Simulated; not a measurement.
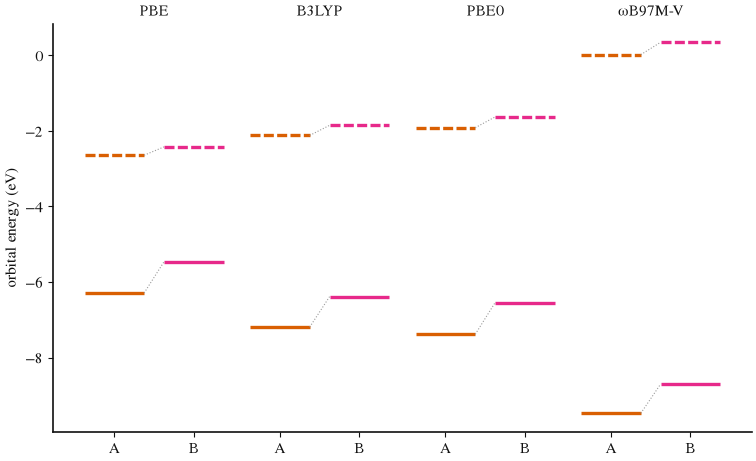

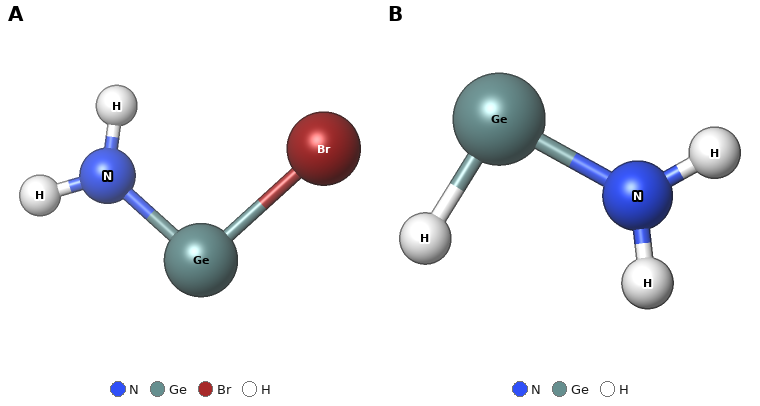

One change: A, GeNH₂Br (SMILES [NH2][Ge][Br]), becomes B, GeNH₃ (SMILES [NH2][GeH]). Br on Ge is replaced by H. HOMO (solid) and LUMO (dashed) computed in def2-TZVPP at PBE0-D4/def2-TZVP geometries, both minima by their frequencies, gas phase. Empty levels above zero depend strongly on the basis.

What does the change do to HOMO and LUMO?

Answer. PBE: the HOMO rises by 0.83 eV, the LUMO rises by 0.22 eV, and the separation goes from 3.65 to 3.04 eV. B3LYP: the HOMO rises by 0.81 eV, the LUMO rises by 0.27 eV, and the separation goes from 5.08 to 4.54 eV. PBE0: the HOMO rises by 0.84 eV, the LUMO rises by 0.29 eV, and the separation goes from 5.47 to 4.92 eV. ωB97M-V: the HOMO rises by 0.78 eV, the LUMO rises by 0.33 eV, and the separation goes from 9.50 to 9.05 eV.

Do the functionals agree on the effect?

Answer. They agree on the direction for both levels; the HOMO shift lies between 0.78 and 0.84 eV and the LUMO shift between 0.22 and 0.33 eV, while the separations themselves differ by up to 6.0 eV between functionals.
